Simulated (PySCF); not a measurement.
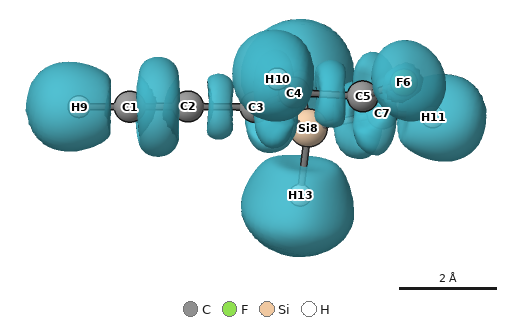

C₆H₅FSi (SMILES C#CC1=CC(F)=C[SiH2]1). Isosurface of the electron localisation function at 0.75 (cyan), seen from one side. Only the valence region is drawn (cores and ρ < 0.01 e/Å³ removed).

Geometry: GFN2-xTB.

The calculation used PBE0/pcSseg-1, SCF density, gas phase, non-relativistic (PySCF).

```xyz
13

C     3.1494    0.4258    0.5369
C     1.9719    0.2213    0.3912
C     0.6081    0.0241    0.1740
C    -0.1728   -0.7951    0.9090
C    -1.5582   -0.8389    0.4970
F    -2.3907   -1.6396    1.1922
C    -1.9516   -0.0935   -0.5427
Si   -0.4554    0.8447   -1.1817
H     4.1753    0.5901    0.6811
H     0.1642   -1.3892    1.7448
H    -2.9681   -0.0875   -0.8918
H    -0.0324    0.4452   -2.5225
H    -0.5439    2.2929   -1.0052
```

What do the ELF domains correspond to?

Answer. The surface consists of five regions between bonded C–C atoms (shared pairs), two regions between bonded C–Si atoms (shared pairs), five regions around hydrogen nuclei and one region on F in which the atom's valence shell and bonds are merged.

Values along some short contacts:
C–C (1.20 Å): the ELF peaks at about 0.90 between the atoms: a short, multiple covalent bond. C–F (1.35 Å): the ELF peaks at about 0.85 between the atoms: a polar covalent bond.

The PBE0/pcSseg-1 NMR shielding run behind this (13 atoms in its input) took 34 s of wall time on one thread of Arm Neoverse V1, with a peak memory of 0.74 GiB. The host was shared, so the time is rough.
